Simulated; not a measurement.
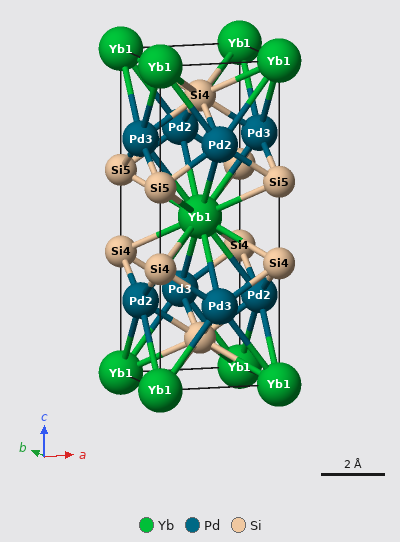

*The structure (ball-and-stick view of the cell 2 times as large as that of the calculation, set on its symmetry axes, seen slightly off an axis; atoms are numbered from 1 in the order of the input). An atom can appear more than once, as a periodic image.*

Single-point calculation, with input and output: YbPd2Si2

- system: YbPd2Si2 (I4/mmm, 5 atoms in the cell)
- method: DFT r2SCAN, scalar-relativistic, plane waves, PAW, no spin polarisation

Figures and captions count atoms from 1; the log counts them from 0 in places.

**The input**
```yaml
crystal:
  lattice:
    - [-1.9889409701, 1.9889409701, 5.2086622436]
    - [1.9889409701, -1.9889409701, 5.2086622436]
    - [1.9889409701, 1.9889409701, -5.2086622436]
  atoms:
    - { symbol: Yb, position: [0.0, 0.0, 0.0] }
    - { symbol: Pd, position: [0.75, 0.25, 0.5] }
    - { symbol: Pd, position: [0.25, 0.75, 0.5] }
    - { symbol: Si, position: [0.374, 0.374, 0.0] }
    - { symbol: Si, position: [0.626, 0.626, 0.0] }
basis:
  ecutwfc: 500
  ecutrho_ratio: 4
kpoints:
  mp_grid: { grid: [10, 10, 10] }
hamiltonian:
  xc: r2scan
scf:
  occupations: { method: gaussian, width: 0.05 }
output:
  forces: true
  stress: true
  eigenvalues: true
```

Launched with:
```bash
dft run input.yaml --threads 8 --pin off --max-ram 15360MiB --backend cpu --events-out ev --progress --plain --runs-dir out
```

**The program's output**
```
basis.fft_grid_basis auto: the FFT boxes are laid along the combinations [[1, 0, 1], [0, 1, 1], [0, 0, 1]] of the cell's own vectors, 3.978, 3.978 and 5.920 Å long. The dense box has 30×30×45 points. Along the cell's own vectors, as sized, it would have 45×45×45, 2.25 times as many. Of the 16 symmetry operations that the crystal satisfies within crystal.symmetry.tolerance (time reversal apart; of a slab, those that keep its plane) the dense box along the cell's own vectors carries 16, and the one as laid loses 12 of those. basis.fft_grid_basis: typed keeps the cell's own vectors: state it where this run's energies or levels are differenced outside the engine with another run's, or held beside a run that keeps those vectors.
Engine: dft, aarch64-unknown-linux-gnu
Pseudopotentials: kind: paw
Pseudopotential: Yb, paw, valence charge 24, recommended cutoff 500 eV (meta_gga), Yb.paw
Pseudopotential: Pd, paw, valence charge 18, recommended cutoff 500 eV (meta_gga), Pd.paw
Pseudopotential: Si, paw, valence charge 4, recommended cutoff 500 eV (meta_gga), Si.paw
Functional definition: r2SCAN
  parameter k0 = 0.174
  parameter k1 = 0.065
  parameter a1 = 4.9479
  exchange = r2scan_x(k0 = k0, k1 = k1, a1 = a1)
  correlation = r2scan_c
Crystal: 5 atoms, lattice volume = 82.419 Å³
Basis set: ecut = 500 eV, 2083 PW (Γ), FFT grids on a1+a3, a2+a3, a3, exchange–correlation on 120×120×180 points (64 copies of the dense FFT grid, shifted against one another)
Bands: 41, of which v1, the nominal top of the filled ones, is band 34 counted from 1 (33 counted from 0)
Symmetry: 16 space group operations
Space group: I4/mmm (ITA 139), of the structure as read, at distance tolerance 4.4e-5 Å
k-points: 102 of 1000
Non-local potential: Yb, projectors of the file, l = 0: 3, l = 1: 2, l = 2: 2, l = 3: 3
Non-local potential: Pd, projectors of the file, l = 0: 2, l = 1: 2, l = 2: 2, l = 3: 1
Non-local potential: Si, projectors of the file, l = 0: 2, l = 1: 2, l = 2: 2
PAW form: soft (Blöchl's): semilocal exchange-correlation on the pseudo side does not see the compensation charge
PAW frozen core: Yb, regenerated for the run's functional (the file was generated under x = pbe(κ = 0.804, μ = 0.2195149727645171), c = pbe(β = 0.06672455060314922))
PAW frozen core: Pd, regenerated for the run's functional (the file was generated under x = pbe(κ = 0.804, μ = 0.2195149727645171), c = pbe(β = 0.06672455060314922))
PAW frozen core: Si, regenerated for the run's functional (the file was generated under x = pbe(κ = 0.804, μ = 0.2195149727645171), c = pbe(β = 0.06672455060314922))
PAW one-centre angular grid: Yb, 2702 points (default); XC on 160 Gauss nodes
PAW one-centre angular grid: Pd, 590 points (default); XC on 160 Gauss nodes
PAW one-centre angular grid: Si, 302 points (default); XC on 160 Gauss nodes
Initial density: superposition of atomic densities (neutral atoms: chi_scale 0, normalization atom), corrected by the library's trained network
Initial wavefunctions: pseudopotential atomic-orbital guess
Functional: x = r2scan, c = r2scan; τ floored in thin density (d = 2e-4 eV/Å³)
SCF iter   1: F=—  HF=-29059.549740 eV  |F-HF|=—  |Δ(HF+E_count)|=         —  Δρ=3.53e-2  dr2=9.40e-1  dr2_τ=4.44e-2  ethr=1.77e-3  ⟨swp⟩=6.5  Hψ=17801  notcnv=0  defer=5
preconditioner: auto → Kerker (q_TF=auto, 2.642 Å⁻¹)  [metal: Δε(μ)=0.014 eV  Ē_g=9.772 eV  σ=0.050 eV  W_gap=0.16  n_scr=32 (ndim 8)  ℏωp=28.9 eV  f_vac=0.000  D(μ)=2.86/eV (n_scr^D=24)]
SCF iter   2: F=—  HF=-29063.218451 eV  |F-HF|=—  |Δ(HF+E_count)|=    3.67e0  Δρ=3.48e-1  dr2=1.01e2  dr2_τ=1.64e-1  ethr=1.38e-3  ⟨swp⟩=5.0  Hψ=9641  notcnv=0  defer=366  recentre
SCF iter   3: F=—  HF=-29059.558770 eV  |F-HF|=—  |Δ(HF+E_count)|=    3.66e0  Δρ=2.85e-2  dr2=6.14e-1  dr2_τ=6.74e-3  ethr=1.38e-3  ⟨swp⟩=3.8  Hψ=10868  notcnv=0  defer=130
SCF iter   4: F=—  HF=-29059.498360 eV  |F-HF|=—  |Δ(HF+E_count)|=   6.04e-2  Δρ=1.53e-2  dr2=1.76e-1  dr2_τ=7.56e-4  ethr=9.04e-4  ⟨swp⟩=2.0  Hψ=5435  notcnv=0  defer=158
SCF iter   5: F=—  HF=-29059.481580 eV  |F-HF|=—  |Δ(HF+E_count)|=   1.68e-2  Δρ=2.99e-3  dr2=4.19e-3  dr2_τ=4.62e-4  ethr=2.58e-4  ⟨swp⟩=2.5  Hψ=4729  notcnv=0  defer=188
SCF iter   6: F=—  HF=-29059.488885 eV  |F-HF|=—  |Δ(HF+E_count)|=   7.30e-3  Δρ=1.41e-2  dr2=1.65e-1  dr2_τ=3.32e-4  ethr=6.16e-6  ⟨swp⟩=2.0  Hψ=7364  notcnv=0  defer=188
SCF iter   7: F=—  HF=-29059.489235 eV  |F-HF|=—  |Δ(HF+E_count)|=   3.50e-4  Δρ=1.33e-2  dr2=1.51e-1  dr2_τ=1.92e-4  ethr=6.16e-6  ⟨swp⟩=1.1  Hψ=4623  notcnv=0  defer=182
SCF iter   8: F=—  HF=-29059.484389 eV  |F-HF|=—  |Δ(HF+E_count)|=   4.85e-3  Δρ=5.74e-3  dr2=2.84e-2  dr2_τ=2.76e-5  ethr=6.16e-6  ⟨swp⟩=2.0  Hψ=4717  notcnv=0  defer=182
SCF iter   9: F=—  HF=-29059.483135 eV  |F-HF|=—  |Δ(HF+E_count)|=   1.25e-3  Δρ=1.74e-3  dr2=2.86e-3  dr2_τ=5.23e-6  ethr=6.16e-6  ⟨swp⟩=1.1  Hψ=4017  notcnv=0  defer=182
SCF iter  10: F=—  HF=-29059.483072 eV  |F-HF|=—  |Δ(HF+E_count)|=   6.37e-5  Δρ=1.25e-3  dr2=1.39e-3  dr2_τ=4.52e-6  ethr=4.21e-6  ⟨swp⟩=1.0  Hψ=4185  notcnv=0  defer=180
SCF iter  11: F=—  HF=-29059.483020 eV  |F-HF|=—  |Δ(HF+E_count)|=   5.16e-5  Δρ=1.00e-3  dr2=8.28e-4  dr2_τ=2.23e-6  ethr=2.05e-6  ⟨swp⟩=2.0  Hψ=4742  notcnv=0  defer=180
SCF iter  12: F=—  HF=-29059.482980 eV  |F-HF|=—  |Δ(HF+E_count)|=   3.95e-5  Δρ=3.64e-4  dr2=1.08e-4  dr2_τ=1.01e-6  ethr=1.22e-6  ⟨swp⟩=1.0  Hψ=4002  notcnv=0  defer=180
SCF iter  13: F=—  HF=-29059.482974 eV  |F-HF|=—  |Δ(HF+E_count)|=   6.54e-6  Δρ=3.78e-5  dr2=1.14e-6  dr2_τ=6.71e-8  ethr=1.58e-7  ⟨swp⟩=1.0  Hψ=4004  notcnv=0  defer=180
SCF iter  14: F=—  HF=-29059.482974 eV  |F-HF|=—  |Δ(HF+E_count)|=   1.82e-7  Δρ=3.26e-5  dr2=8.09e-7  dr2_τ=2.19e-9  ethr=1.68e-9  ⟨swp⟩=2.0  Hψ=7470  notcnv=0  defer=180
SCF iter  15: F=—  HF=-29059.482974 eV  |F-HF|=—  |Δ(HF+E_count)|=   1.00e-8  Δρ=1.54e-5  dr2=2.17e-7  dr2_τ=7.10e-10  ethr=1.19e-9  ⟨swp⟩=1.0  Hψ=4003  notcnv=0  defer=180
SCF iter  16: F=-29059.482974 eV  HF=-29059.482974 eV  |F-HF|=1.12e-7  |Δ(HF+E_count)|=   1.71e-9  Δρ=9.52e-6  dr2=8.64e-8  dr2_τ=3.43e-10  ethr=1.47e-10  ⟨swp⟩=9.9  Hψ=18888  notcnv=0
SCF 1 converged in 16 iterations: F = -29059.482974 eV  dr2 = 8.64e-8
  greatest PAW one-centre occupation: 1.003 electrons in one spin orbital (limit 2), on the Pd atom at site 2 (counted from 0), in its partial waves of l = 0
```

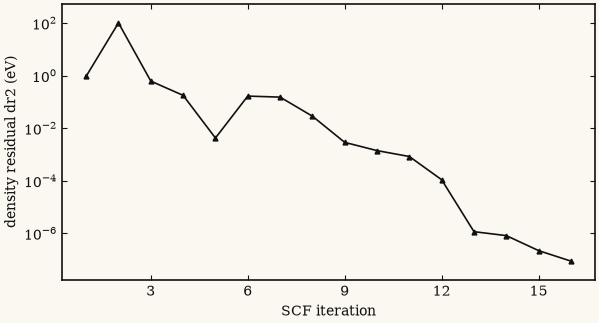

*Convergence of the self-consistent field: density residual dr2 against the SCF iteration.*

The residual falls unevenly and jumps up by a factor of two or more 2 times on the way down.

```
SCF converged after 16 iterations
Free energy (F): -29059.482974 eV
Harris-Foulkes:  -29059.482974 eV  (|F-HF|=1.12e-7)
Internal energy: -29059.478374 eV  (E = F + TS)
E sigma→0 (E₀):  -29059.480674 eV
Entropy (-TS):   -0.004600 eV (-0.920 meV/atom)
Fermi energy:    15.828058 eV
--- Per-component energies (eV) ---
  E_band       = -312.729501
  E_kinetic    = 1480.237029
  E_local      = -10694.857676  (includes V_loc(G=0)·N_el)
  E_nonlocal   = 1015.568366
  E_hartree    = 4605.070669
  E_xc         = -592.810855
  E_vxc        = -807.855855  (∫ρ·V_xc dr)
  E_paw        = -15939.852890  (= ΣΔE_a)
  E_vpaw       = -569.966061  (= ΣTr[D̂ρ^β])
  E_aug_tail   = 0.000223  (compensation charges beyond the density's cutoff)
  E_vtau       = 54.024641  (kinetic-family band-sum trace: ∫τ·v_τ [+ j·A + Jᵃ·Aᵃ] dr)
  E_ewald      = -8932.625407
  E_core_change = -0.207833  (= ΣΔE_core)
  E_smearing   = -0.004600  (= −TS)
  E_closure    = -0.000000  (closes the sum)
  Σ components = -29059.482974   (vs F -29059.482974, Δ=0.00e0)
--- Forces (eV/Å), atoms counted from 1 ---
  atom   1  Yb    -0.00000000     0.00000000     0.00000000
  atom   2  Pd     0.00000000     0.00000000     0.00000000
  atom   3  Pd    -0.00000000     0.00000000    -0.00000000
  atom   4  Si     0.00000000     0.00000000     1.80983741
  atom   5  Si    -0.00000000    -0.00000000    -1.80983741
  max |Σ_I F_I| component: 2.22e-16 eV/Å
--- Stress (GPa, compression-positive) ---
       11.249427      -0.000000       0.000000
       -0.000000      11.249427       0.000000
        0.000000      -0.000000      -0.047377
  P = ⅓ Tr σ = 7.4838 GPa (74.838 kbar)
--- Band table (eV; the first three rows and the last of 102) ---
  k-point 0: bands = ["-72.1908", "-72.1603", "-37.1820", "-37.1820", "-37.0995", "-37.0727", "-37.0332", "-37.0089", "-37.0089", "-8.8106", "-8.7755", "-8.7755", "4.2843", "6.9541", "8.8094", "9.8321", "9.9195", "9.9195", "11.4901", "11.9790", "11.9790", "12.2966", "13.0402", "13.1249", "14.2825", "14.9343", "14.9343", "15.3922", "15.3922", "15.4584", "15.5050", "15.5139", "15.5334", "15.5334", "16.2943", "18.2017", "18.2017", "19.9409", "20.4156", "21.2242", "21.7434"]
  k-point 1: bands = ["-72.1894", "-72.1617", "-37.1842", "-37.1641", "-37.0995", "-37.0707", "-37.0350", "-37.0273", "-37.0072", "-8.8084", "-8.7861", "-8.7837", "4.4787", "7.0243", "8.9935", "9.6975", "10.0489", "10.0515", "11.1010", "11.8929", "12.2260", "12.4205", "12.8799", "13.0890", "13.4210", "14.7963", "15.2860", "15.3888", "15.3958", "15.4769", "15.5194", "15.5257", "15.5259", "15.5345", "15.8993", "17.2203", "18.8981", "20.1688", "21.1053", "21.3855", "21.7770"]
  k-point 2: bands = ["-72.1855", "-72.1655", "-37.1900", "-37.1168", "-37.1024", "-37.0725", "-37.0656", "-37.0398", "-37.0030", "-8.8115", "-8.8052", "-8.8028", "4.9966", "7.1993", "9.2559", "9.6086", "10.4116", "10.4399", "10.7314", "11.3465", "12.0327", "12.5064", "12.5531", "12.8644", "12.9583", "14.3943", "15.1744", "15.4195", "15.4209", "15.4686", "15.4937", "15.5270", "15.5388", "15.5458", "15.5716", "16.2655", "20.2725", "20.3778", "20.8662", "21.5562", "21.9565"]
  k-point 101: bands = ["-72.1908", "-72.1603", "-37.1821", "-37.1821", "-37.1228", "-37.0492", "-37.0332", "-37.0089", "-37.0089", "-8.8202", "-8.7747", "-8.7747", "5.4629", "5.5396", "8.7679", "9.8430", "9.9071", "9.9071", "10.5348", "11.8493", "11.8493", "11.9389", "13.0456", "14.2825", "14.7467", "14.7467", "15.4371", "15.4702", "15.4791", "15.4791", "15.4867", "15.7305", "15.7305", "15.7372", "17.3363", "19.3247", "19.7138", "19.7138", "20.1020", "20.4921", "21.6577"]
```

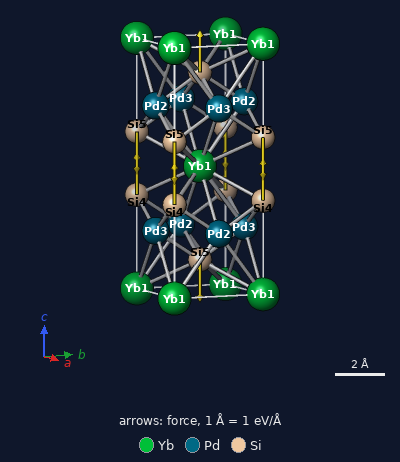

*Forces on the atoms as yellow arrows (ball-and-stick view of the cell 2 times as large as that of the calculation, set on its symmetry axes, seen slightly off an axis; atoms are numbered from 1 in the order of the input).*

The largest act on Si4, Si5 (1.81 eV/Å). The geometry is not a stationary point of this energy.

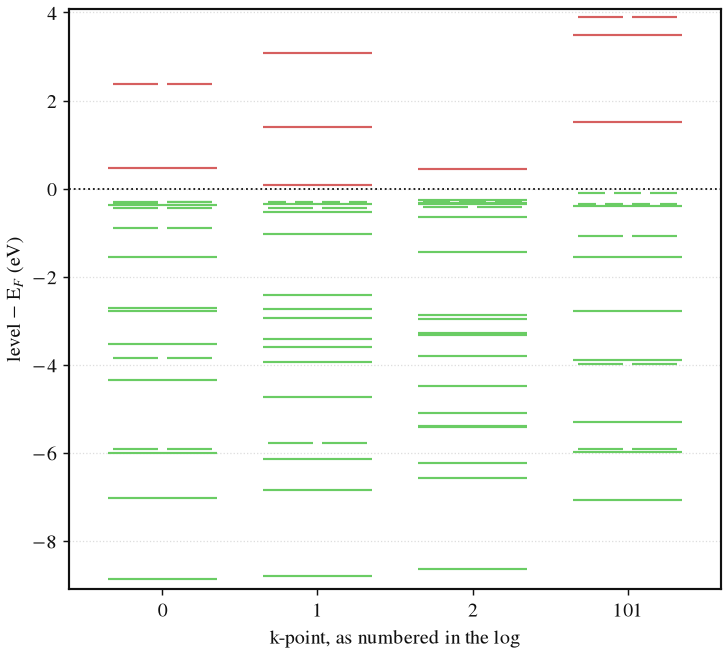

*Kohn–Sham levels near the Fermi level (dotted) at the few k-points that the log prints; levels within 0.02 eV of each other stand side by side.*

The system is metallic on the full mesh.

**Summary**

| quantity | value |
| --- | --- |
| outcome | converged |
| space group (tolerance 0.01 Å) | I4/mmm (139) |
| electrons treated | 68 |
| free energy | −29059.4830 eV |
| Fermi energy | 15.828 eV |
| gap on the k-point mesh | none (metallic) |
| pressure | 7.48 GPa |
| largest force (length of the vector) | 1.810 eV/Å |
| hardware | 8 threads of Arm Neoverse V2, 24 GiB of memory available, shared host |
| wall time | 8.2 s (CPU time 61 s) |
| peak memory | 0.86 GiB |
